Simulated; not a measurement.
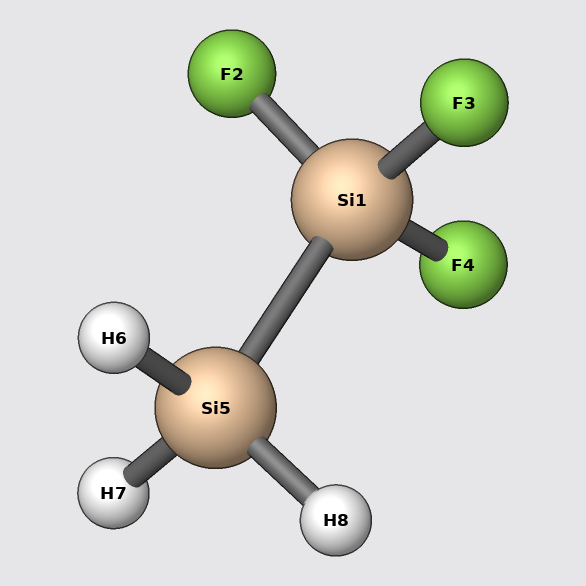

The questions are on Mulliken charges. The computed structure is the end point of a PBE0-D4/def2-TZVP optimisation. Level of theory: RKS PBE0-D4/def2-TZVP.

List the Mulliken charges.

| atom | value (e) |
| --- | --- |
| Si1 | 0.87 |
| F2 | −0.28 |
| F3 | −0.28 |
| F4 | −0.28 |
| Si5 | −0.05 |
| H6 | 0.01 |
| H7 | 0.01 |
| H8 | 0.01 |

Mulliken values depend strongly on the basis set and can even reverse the polarity of a bond.

Cost: a run of the PBE0-D4/def2-TZVP vibrational analysis behind this (8 atoms in its input) needed 49 s on 8 threads of Arm Neoverse V1. The host was shared with other jobs. The program was a development build.
